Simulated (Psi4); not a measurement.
**UMP2/aug-cc-pVDZ run of GePH4 (SMILES [PH2][GeH2])**

What is the vertical ionisation energy of GePH4 at UMP2/aug-cc-pVDZ? 

The calculation is run with Psi4 1.11.

1 further run of the same task is left out (set aside as unsound or not needed).

**1. The structure to begin with**

The species is GePH4 (6 atoms), meant as a doublet with charge 0. SMILES: `[PH2][GeH2]`. Geometry: a GFN2-xTB relaxation, a rough one for these elements and not checked as a minimum. This is one conformer, not always the lowest.

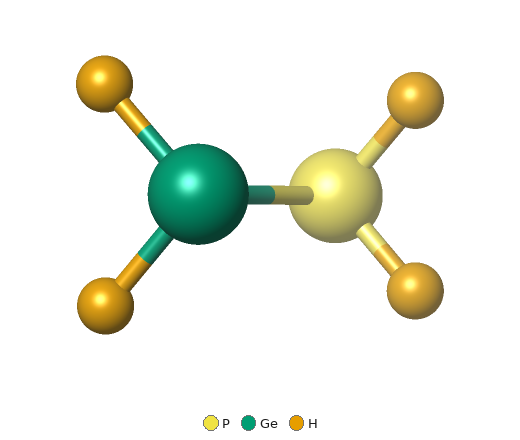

Viewed from a chosen angle; phosphorus yellow, germanium teal, hydrogen amber.

**2. A single-point energy at UMP2/aug-cc-pVDZ**

The input, job.inp:

```
memory 1600 MB

molecule {
  0 2
  P     -0.725480    -0.973200    -0.034920
  Ge     0.676560     0.865490     0.027180
  H     -0.086900    -1.703320     0.958300
  H     -0.060650    -1.652070    -1.046640
  H      0.107790     1.766620    -1.119240
  H      0.088690     1.696480     1.215320
  symmetry c1
  no_reorient
  no_com
}

set basis aug-cc-pVDZ
set reference uhf
set puream true
set e_convergence 1e-09
set d_convergence 1e-08
set scf_type pk
set num_frozen_docc 14
set mp2_type conv
set maxiter 200

result = energy('mp2')
```

Run with:

```sh
psi4 job.inp job.out -n 1
```

job.out:

```text
[...]
  Running in c1 symmetry.
[...]
  Nuclear repulsion =  161.083166987402933
[...]
  Multiplicity = 2
[...]
  Nalpha       = 26
  Nbeta        = 25
[...]
    Number of basis functions: 99
[...]
   @UHF iter   1: -2417.45059975264485   -3.59926e+00   1.25750e-02 DIIS/ADIIS
[...]
   @UHF iter  17: -2418.36561676864540   -5.00222e-12   6.64593e-09 DIIS
[...]
   @S^2 Observed:                7.647430138E-01
[...]
    Orbital Energies [Eh]
    ---------------------
    Alpha Occupied:
       1A   -405.297266     2A    -79.952794     3A    -52.198341
       4A    -46.288393     5A    -46.286224     6A    -46.286132
       7A     -7.495871     8A     -7.216555     9A     -5.391402
      10A     -5.389231    11A     -5.388103    12A     -5.194037
      13A     -5.187754    14A     -5.187620    15A     -1.657654
      16A     -1.655762    17A     -1.655283    18A     -1.653014
      19A     -1.650910    20A     -0.870529    21A     -0.702931
      22A     -0.537872    23A     -0.452254    24A     -0.446559
      25A     -0.416311    26A     -0.329710
    Alpha Virtual:
[...]
  @UHF Final Energy: -2418.36561676864540
   => Energetics <=
    Nuclear Repulsion Energy =            161.0831669874029330
    One-Electron Energy =               -3689.8298970881423884
    Two-Electron Energy =                1110.3811133320941735
    Total Energy =                      -2418.3656167686453955
  UHF NO Occupations:
  HONO-2 :   24  A 1.9993084
  HONO-1 :   25  A 1.9936902
[...]
 Multipole Moments:
 ------------------------------------------------------------------------------------
     Multipole            Electronic (a.u.)      Nuclear  (a.u.)        Total (a.u.)
 ------------------------------------------------------------------------------------
 L = 1.  Multiply by 2.5417464519 to convert [e a0] to [Debye]
 Dipole X            :        -20.0133480           20.4405061            0.4271581
 Dipole Y            :        -25.1821871           24.9545705           -0.2276166
 Dipole Z            :         -0.6705039            0.6683961           -0.0021077
 Magnitude           :                                                    0.4840225
[...]
	SCS-MP2 Total Energy (a.u.)        : -2418.61273743137372
	SOS-MP2 Total Energy (a.u.)        : -2418.59579735072566
	SCSN-MP2 Total Energy (a.u.)       : -2418.45506039446673
[...]
	SOS-PI-MP2 Total Energy (a.u.)     : -2418.63416078107275
[...]
	MP2 Total Energy (a.u.)            : -2418.60825416232319
[...]
```

Wall time 25 s (1 thread of Intel Xeon Platinum 8488C (Sapphire Rapids), shared host); peak memory 0.6 GiB.

**3. The singlet cation, same level**

The input, job.py:

```python
import psi4

psi4.set_memory('1600 MB')
psi4.set_num_threads(1)
psi4.set_output_file('psi4.out', False)

m = psi4.geometry("""
1 1
P     -1.37095851    -1.83908146    -0.06598924
Ge     1.27851311     1.63553906     0.05136276
H     -0.16421720    -3.21880830     1.81092455
H     -0.11461189    -3.12195984    -1.97786295
H      0.20369358     3.33842797    -2.11505707
H      0.16759981     3.20588258     2.29662195
units au
symmetry c1
""")

psi4.set_options(dict(puream=True, e_convergence=1e-09, d_convergence=1e-08, scf_type='pk', num_frozen_docc=14, mp2_type='conv'))

result = psi4.energy("mp2/aug-cc-pVDZ")
print(f'mp2/aug-cc-pVDZ energy: {result:.10f} Eh')
for k, v in sorted(psi4.core.scalar_variables().items()):
    print(f'{k:45s} {v:18.10f}')
```

Run with:

```sh
python job.py
```

psi4.out:

```text
[...]
  Running in c1 symmetry.
[...]
  Nuclear repulsion =  161.083167106761238
[...]
  Multiplicity = 1
[...]
  Nalpha       = 25
  Nbeta        = 25
[...]
    Number of basis functions: 99
[...]
   @RHF iter   1: -2417.09155174020998   -3.24022e+00   1.28188e-02 DIIS/ADIIS
[...]
   @RHF iter  13: -2418.06243448336500   -3.59250e-11   8.24372e-09 DIIS
[...]
    Orbital Energies [Eh]
    ---------------------
    Doubly Occupied:
       1A   -405.565935     2A    -80.197287     3A    -52.466093
       4A    -46.555973     5A    -46.553914     6A    -46.553750
       7A     -7.737675     8A     -7.481696     9A     -5.631064
      10A     -5.630274    11A     -5.629414    12A     -5.460031
      13A     -5.452014    14A     -5.451751    15A     -1.926906
      16A     -1.923674    17A     -1.923478    18A     -1.914403
      19A     -1.912051    20A     -1.085019    21A     -0.908106
      22A     -0.748073    23A     -0.666723    24A     -0.664040
      25A     -0.597821
[...]
  @RHF Final Energy: -2418.06243448336500
   => Energetics <=
    Nuclear Repulsion Energy =            161.0831671067612376
    One-Electron Energy =               -3677.0168766766646513
    Two-Electron Energy =                1097.8712750865386170
    Total Energy =                      -2418.0624344833649957
[...]
 Multipole Moments:
 ------------------------------------------------------------------------------------
     Multipole            Electronic (a.u.)      Nuclear  (a.u.)        Total (a.u.)
 ------------------------------------------------------------------------------------
 L = 1.  Multiply by 2.5417464519 to convert [e a0] to [Debye]
 Dipole X            :          4.3856291           -3.9711567            0.4144724
 Dipole Y            :          4.6354031           -5.0775385           -0.4421354
 Dipole Z            :          0.1507977           -0.1592068           -0.0084091
 Magnitude           :                                                    0.6060873
[...]
	SCS-MP2 Total Energy (a.u.)        : -2418.31000562107329
	SOS-MP2 Total Energy (a.u.)        : -2418.29427257552925
	SCSN-MP2 Total Energy (a.u.)       : -2418.14550496383890
[...]
	SOS-PI-MP2 Total Energy (a.u.)     : -2418.33291225755647
[...]
	MP2 Total Energy (a.u.)            : -2418.30283203013460
[...]
```

The script printed:

```text
mp2/aug-cc-pVDZ energy: -2418.3028320301 Eh
CURRENT CORRELATION ENERGY                         -0.2403975468
CURRENT ENERGY                                  -2418.3028320301
CURRENT REFERENCE ENERGY                        -2418.0624344834
DD SOLVATION ENERGY                                 0.0000000000
HF KINETIC ENERGY                                2417.0977339150
HF POTENTIAL ENERGY                             -4835.1601683984
HF TOTAL ENERGY                                 -2418.0624344834
HF VIRIAL RATIO                                     2.0003991153
MP2 CORRELATION ENERGY                             -0.2403975468
MP2 DOUBLES ENERGY                                 -0.2403975468
MP2 OPPOSITE-SPIN CORRELATION ENERGY               -0.1931984101
MP2 SAME-SPIN CORRELATION ENERGY                   -0.0471991366
MP2 SINGLES ENERGY                                  0.0000000000
MP2 TOTAL ENERGY                                -2418.3028320301
NUCLEAR REPULSION ENERGY                          161.0831671068
ONE-ELECTRON ENERGY                             -3677.0168766767
PCM POLARIZATION ENERGY                             0.0000000000
PE ENERGY                                           0.0000000000
SCF ITERATION ENERGY                            -2418.0624344834
SCF ITERATIONS                                     13.0000000000
SCF TOTAL ENERGY                                -2418.0624344834
SCS(N)-MP2 CORRELATION ENERGY                      -0.0830704805
SCS(N)-MP2 TOTAL ENERGY                         -2418.1455049638
SCS-MP2 CORRELATION ENERGY                         -0.2475711377
SCS-MP2 TOTAL ENERGY                            -2418.3100056211
SCS-MP2-VDW CORRELATION ENERGY                     -0.2708935333
SCS-MP2-VDW TOTAL ENERGY                        -2418.3333280167
SOS-MP2 CORRELATION ENERGY                         -0.2318380922
SOS-MP2 TOTAL ENERGY                            -2418.2942725755
SOS-PI-MP2 CORRELATION ENERGY                      -0.2704777742
SOS-PI-MP2 TOTAL ENERGY                         -2418.3329122576
TWO-ELECTRON ENERGY                              1097.8712750865
```

Run time: 23 s. Hardware: 1 thread of Intel Xeon Platinum 8488C (Sapphire Rapids), shared host; peak memory 0.6 GiB.

**4. Summary of results**

Level: UMP2/aug-cc-pVDZ, 14 core orbitals frozen.

| quantity | value |
| --- | --- |
| doublet GePH4: total energy | -2418.60825 Eh |
| doublet GePH4: HOMO energy (Hartree–Fock orbitals) (highest over α and β) | -8.97 eV |
| doublet GePH4: LUMO energy (Hartree–Fock orbitals) (lowest over α and β) | 0.01 eV |
| doublet GePH4: correlation energy (14 core orbitals frozen) | -242.6 mEh |
| doublet GePH4: ⟨S²⟩ of the reference determinant | 0.765 |
| singlet cation: total energy | -2418.30283 Eh |
| singlet cation: HOMO energy (Hartree–Fock orbitals) | -16.27 eV |
| singlet cation: LUMO energy (Hartree–Fock orbitals) | -7.38 eV |
| singlet cation: HOMO–LUMO gap (Hartree–Fock orbitals) | 8.88 eV |
| singlet cation: correlation energy (14 core orbitals frozen) | -240.4 mEh |
| vertical ionisation energy (to the singlet cation) | 8.311 eV |

What this shows: The vertical ionisation energy comes to 8.31 eV (802 kJ/mol). Only the singlet of the ionised species was computed; a triplet could lie lower.
